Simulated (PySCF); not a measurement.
# C₆H₁₀F₂Si: magnetic properties

What do calculations give for the magnetic properties of C₆H₁₀F₂Si (`C=CC[C@H]([SiH3])/C(F)=C/F`)?

Computed with PySCF 2.14.0 and routines of our own; the level stands in each step. Atoms count from 0.

## Step 1: The system as given

19 atoms, charge 0, multiplicity 1; geometry from: GFN2-xTB.

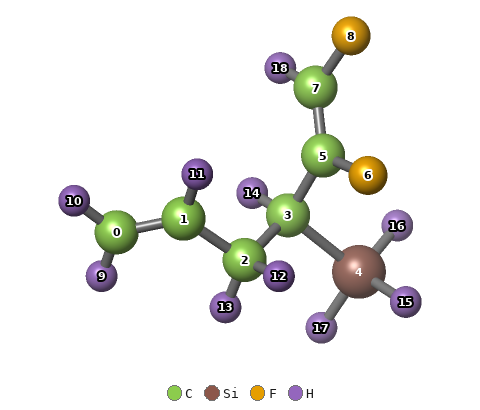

The starting geometry (carbon green, silicon brown, fluorine amber, hydrogen purple).

## Step 2: Magnetic properties: GIAO B3LYP/pcSseg-1

What the job is given:

```
{"job": {"kind": "mag", "xc": "B3LYP", "basis": "pcSseg-1", "isotopologues": 0}, "charge": 0, "multiplicity": 1}
C      2.838839     0.914189     0.158949
C      1.595966     1.017502    -0.272178
C      0.796265    -0.121961    -0.819784
C     -0.357496    -0.490576     0.131992
Si    -1.240539    -2.102815    -0.442638
C     -1.355090     0.605190     0.202078
F     -1.919382     0.915980    -0.987604
C     -1.739838     1.240575     1.300045
F     -2.691487     2.191083     1.307465
H      3.375870    -0.019986     0.120455
H      3.375481     1.756850     0.559957
H      1.077217     1.966156    -0.221351
H      0.377788     0.155472    -1.790334
H      1.439363    -0.992615    -0.959583
H      0.049895    -0.633410     1.136022
H     -1.762176    -1.903434    -1.791130
H     -2.312805    -2.377875     0.512915
H     -0.231547    -3.162184    -0.429272
H     -1.326128     1.051109     2.276534
```

Level: GIAO B3LYP/pcSseg-1 magnetisability, rotational g tensor and spin-rotation constants, non-relativistic, gas phase.

On the command line:

```sh
OMP_NUM_THREADS=1 python excited_run.py task.json out
```

One launch serves the whole session: the jobs run in the order shown.

The log of the run:

```text
coarse grid: 16512 points
cycle   1  E = -723.5856961559  dE =  9.662e-01  |g| = 6.727e-01  |ddm| = 3.909e+00
cycle   2  E = -723.5147959711  dE =  7.090e-02  |g| = 9.661e-01  |ddm| = 1.296e+00
cycle   3  E = -723.6676128405  dE = -1.528e-01  |g| = 1.210e-01  |ddm| = 8.213e-01
cycle   4  E = -723.6700380000  dE = -2.425e-03  |g| = 4.139e-02  |ddm| = 1.185e-01
cycle   5  E = -723.6704270194  dE = -3.890e-04  |g| = 1.039e-02  |ddm| = 4.583e-02
cycle   6  E = -723.6704443301  dE = -1.731e-05  |g| = 6.202e-03  |ddm| = 1.418e-02
cycle   7  E = -723.6704538277  dE = -9.498e-06  |g| = 1.104e-03  |ddm| = 5.886e-03
final grid: 156104 points
cycle   8  E = -723.7453269955  dE = -4.186e-05  |g| = 7.897e-03  |ddm| = 2.943e-02
cycle   9  E = -723.7453145180  dE =  1.248e-05  |g| = 1.167e-02  |ddm| = 1.514e-02
cycle  10  E = -723.7453395515  dE = -2.503e-05  |g| = 1.223e-03  |ddm| = 9.400e-03
cycle  11  E = -723.7453398272  dE = -2.757e-07  |g| = 1.927e-04  |ddm| = 1.118e-03
cycle  12  E = -723.7453398343  dE = -7.038e-09  |g| = 8.624e-05  |ddm| = 2.373e-04
cycle  13  E = -723.7453398358  dE = -1.579e-09  |g| = 3.107e-05  |ddm| = 9.767e-05
cycle  14  E = -723.7453398361  dE = -2.251e-10  |g| = 9.876e-06  |ddm| = 3.489e-05
converged SCF energy = -723.7453398361

Magnetisability tensor (1e-30 J/T^2)
    -1388.83      -62.36       56.42
      -62.36    -1365.47       28.70
       56.42       28.70    -1400.84
isotropic -1385.05   principal values   -1485.97  -1358.65  -1310.52
isotropic susceptibility -83.409 1e-6 cm^3/mol

Inertial axes            a          b          c
rot. const./GHz      1.3192     1.0116     0.6662
chi total           -82.818    -83.303    -84.107
chi diamagnetic   -1023.878  -1259.415  -1869.033
chi paramagnetic    941.060   1176.112   1784.926
quadrupole/D A       -5.080      2.647      2.433
g nuclear            0.5667     0.5444     0.5493
g electronic        -0.5832    -0.5590    -0.5586
g total             -0.0165    -0.0146    -0.0093

Spin-rotation constants (kHz, H = +C I.J)
atom  isotope        aa         bb         cc
  6    19F        1.362      0.395      0.787
  8    19F        1.108      0.453      0.703
  9     1H       -0.007     -0.027     -0.065
 10     1H       -0.136      0.084     -0.073
 11     1H       -0.008     -0.007     -0.062
 12     1H       -0.137     -0.106      0.022
 13     1H       -0.021     -0.059     -0.077
 14     1H       -0.152     -0.107      0.009
 15     1H       -0.126     -0.083      0.020
 16     1H       -0.020     -0.085     -0.035
 17     1H        0.001     -0.070     -0.055
 18     1H       -0.143     -0.098      0.056
  0    13C*       0.365      0.456      0.121
  1    13C*       0.457      0.513      0.126
  2    13C*       0.246      0.162      0.129
  3    13C*       0.216      0.191      0.109
  4   29Si*      -0.776     -0.531     -0.404
  5    13C*       0.527      0.303      0.267
  7    13C*       0.413      0.279      0.280
* in the singly substituted isotopologue
```

Wall time 96 s (1 thread of Arm Neoverse N1, shared host); peak memory 0.98 GiB.

From this job:

```
              quantity                      value
       magnetisability           -1385·10⁻³⁰ J/T²
  molar susceptibility         -83.4·10⁻⁶ cm³/mol
rotational g (a, b, c)  -0.0165, -0.0146, -0.0093
```

The fields below are evaluated on a grid from the run's orbitals.

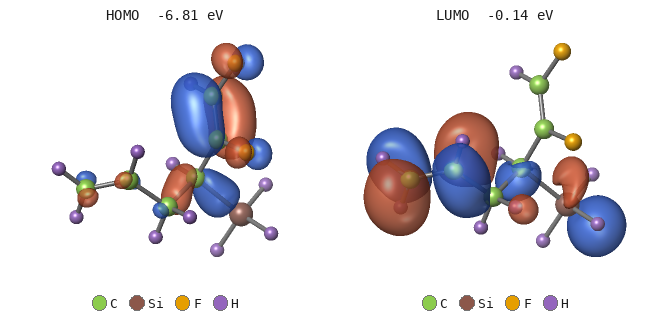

Frontier orbitals at B3LYP/pcSseg-1; each surface holds 70 % of the orbital's density, blue and red mark the sign.

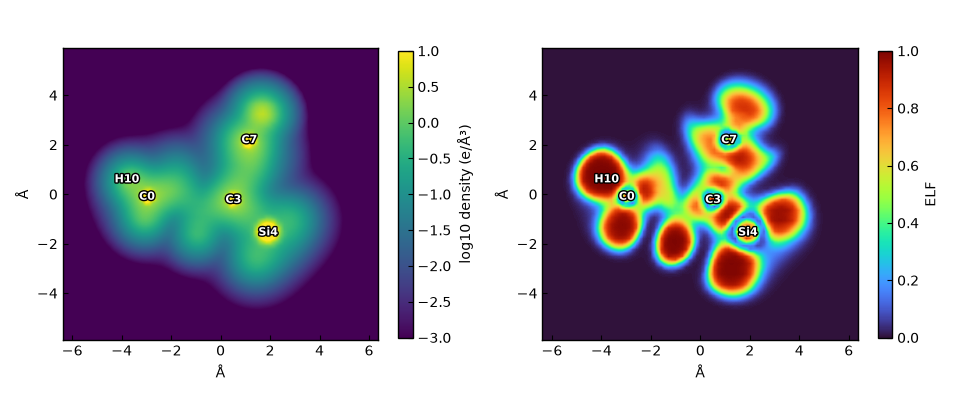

Density (left) and ELF (right) in a plane through or near 5 of the atoms.

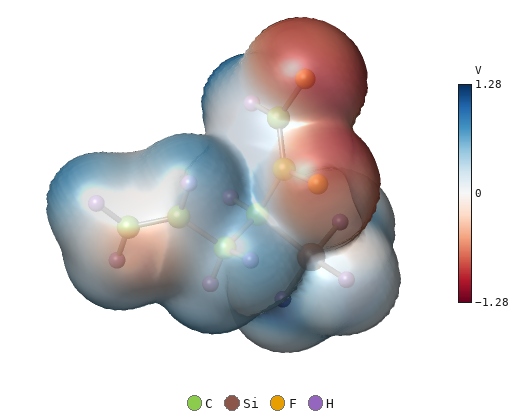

The potential that a unit positive charge feels on the 0.002 e/bohr³ surface, from -0.92 V near F8 to 1.28 V near H18.

## Step 3: Magnetic properties: GIAO wB97X-D/def2-SVP

Settings changed since step 2:

```diff
@@ -1,2 +1,2 @@
-{"job": {"kind": "mag", "xc": "B3LYP", "basis": "pcSseg-1", "isotopologues": 0}, "charge": 0, "multiplicity": 1}
+{"job": {"kind": "mag", "xc": "wB97X-D", "basis": "def2-SVP", "scf": {"guess": "huckel"}}, "charge": 0, "multiplicity": 1}
 C      2.838839     0.914189     0.158949
```

Method: GIAO wB97X-D/def2-SVP magnetisability, rotational g tensor and spin-rotation constants, non-relativistic, gas phase.

The log of the run:

```text
final grid: 156104 points
cycle   1  E = -719.8576014517  dE = -3.019e-01  |g| = 4.146e+00  |ddm| = 6.885e+00
cycle   2  E = -718.2389969937  dE =  1.619e+00  |g| = 4.679e+00  |ddm| = 7.983e+00
cycle   3  E = -723.1236246548  dE = -4.885e+00  |g| = 5.830e-01  |ddm| = 6.210e+00
cycle   4  E = -723.1450567933  dE = -2.143e-02  |g| = 5.057e-01  |ddm| = 1.024e+00
cycle   5  E = -723.2069202298  dE = -6.186e-02  |g| = 5.432e-02  |ddm| = 5.087e-01
cycle   6  E = -723.2075633037  dE = -6.431e-04  |g| = 1.908e-02  |ddm| = 7.279e-02
cycle   7  E = -723.2076668347  dE = -1.035e-04  |g| = 6.030e-03  |ddm| = 3.163e-02
cycle   8  E = -723.2076772994  dE = -1.046e-05  |g| = 1.753e-03  |ddm| = 9.142e-03
cycle   9  E = -723.2076781200  dE = -8.206e-07  |g| = 6.189e-04  |ddm| = 2.912e-03
cycle  10  E = -723.2076782208  dE = -1.009e-07  |g| = 1.332e-04  |ddm| = 8.293e-04
cycle  11  E = -723.2076782284  dE = -7.554e-09  |g| = 5.961e-05  |ddm| = 3.104e-04
cycle  12  E = -723.2076782293  dE = -9.074e-10  |g| = 1.882e-05  |ddm| = 9.624e-05
converged SCF energy = -723.2076782293

Magnetisability tensor (1e-30 J/T^2)
    -1395.44      -63.59       60.33
      -63.59    -1368.89       30.61
       60.33       30.61    -1420.83
isotropic -1395.05   principal values   -1501.84  -1368.89  -1314.42
isotropic susceptibility -84.012 1e-6 cm^3/mol

Inertial axes            a          b          c
rot. const./GHz      1.3192     1.0116     0.6662
chi total           -83.287    -83.552    -85.197
chi diamagnetic   -1021.748  -1257.031  -1866.697
chi paramagnetic    938.462   1173.479   1781.500
quadrupole/D A       -4.819      2.476      2.343
g nuclear            0.5667     0.5444     0.5493
g electronic        -0.5816    -0.5577    -0.5575
g total             -0.0149    -0.0134    -0.0083

Spin-rotation constants (kHz, H = +C I.J)
atom  isotope        aa         bb         cc
  6    19F        1.137      0.303      0.691
  8    19F        0.953      0.321      0.602
  9     1H       -0.009     -0.028     -0.066
 10     1H       -0.140      0.085     -0.075
 11     1H       -0.011     -0.007     -0.064
 12     1H       -0.139     -0.107      0.019
 13     1H       -0.023     -0.061     -0.077
 14     1H       -0.154     -0.108      0.007
 15     1H       -0.127     -0.085      0.020
 16     1H       -0.020     -0.086     -0.035
 17     1H        0.002     -0.071     -0.056
 18     1H       -0.147     -0.102      0.054
  0    13C*       0.331      0.413      0.101
  1    13C*       0.401      0.465      0.104
  2    13C*       0.202      0.134      0.106
  3    13C*       0.177      0.159      0.086
  4   29Si*      -0.657     -0.443     -0.339
  5    13C*       0.472      0.268      0.240
  7    13C*       0.370      0.242      0.250
* in the singly substituted isotopologue
```

It took 88 s on 1 thread of Arm Neoverse N1, shared host; peak memory 0.94 GiB.

Key values:

```
              quantity                      value
       magnetisability           -1395·10⁻³⁰ J/T²
  molar susceptibility         -84.0·10⁻⁶ cm³/mol
rotational g (a, b, c)  -0.0149, -0.0134, -0.0083
```

## Step 4: Magnetic properties: TPSS/3-21G

Settings changed since step 3:

```diff
@@ -1,2 +1,2 @@
-{"job": {"kind": "mag", "xc": "wB97X-D", "basis": "def2-SVP", "scf": {"guess": "huckel"}}, "charge": 0, "multiplicity": 1}
+{"job": {"kind": "mag", "xc": "TPSS", "basis": "3-21G", "scf": {"max_cycle": 98}}, "charge": 0, "multiplicity": 1}
 C      2.838839     0.914189     0.158949
```

Level: TPSS/3-21G.

The log of the run:

```text
NotImplementedError: meta-GGA with London orbitals
```

It took 26 s on 1 thread of Arm Neoverse N1, shared host; peak memory 0.46 GiB.

**What went wrong.** This response code has no terms for the kinetic-energy density, so it refuses meta-GGA functionals here. Cure: take a GGA or a hybrid, or another code.

## Step 5: The levels compared

```
                level  ξ (10⁻³⁰ J/T²)     g(a)     g(b)  gap (eV)  functions  time
  GIAO B3LYP/pcSseg-1           -1385  -0.0165  -0.0146      6.66        210  96 s
GIAO wB97X-D/def2-SVP           -1395  -0.0149  -0.0134     10.83        180  88 s
```

## Step 6: Results

```
                                            quantity                               value
       magnetisability (step 2, GIAO B3LYP/pcSseg-1)                    -1385·10⁻³⁰ J/T²
  molar susceptibility (step 2, GIAO B3LYP/pcSseg-1)                  -83.4·10⁻⁶ cm³/mol
rotational g (a, b, c) (step 2, GIAO B3LYP/pcSseg-1)           -0.0165, -0.0146, -0.0093
               surface potential, least and greatest                  -0.92 V and 1.28 V
                     magnetisability over the levels           -1395 to -1385·10⁻³⁰ J/T²
                                                runs  1 failed, 0 ended on unsound input
```

The magnetisability spreads by 0.7 % over 2 levels of like cost. Two levels can agree by chance, so this spread shows no convergence. Vibrational averaging and real surroundings are missing from these values.
